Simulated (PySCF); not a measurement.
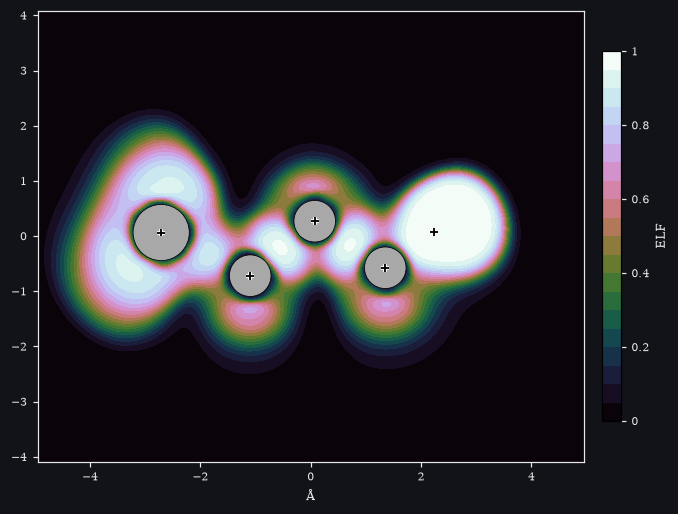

The ELF on a plane through atoms (crosses mark nuclei in the plane; grey discs cover the cores).

All numbers below come from PBE0/pcSseg-1, SCF density, gas phase, non-relativistic in PySCF 2.14.0.

Candidates:
A. C5H8 (SMILES C#CC(C)C)
B. C5H4F4O
C. C5H11Cl (SMILES CC(C)(C)CCl)

**Which candidate gave the map?**

Candidate C: C5H11Cl on the plane of atoms C2, C5 and Cl6, which holds C, Cl and H. C–C (1.53 Å): the ELF peaks at about 0.95 between the atoms; a shared electron pair. C–Cl (1.79 Å): the ELF peaks at about 0.90 between the atoms, as expected for a covalent bond.

Time and hardware: 3 timed runs behind this (PBE0/pcSseg-1 NMR shielding) needed 12 to 36 s of wall time each, on one thread of Arm Neoverse V1 or Arm Neoverse V2. Shared hosts.
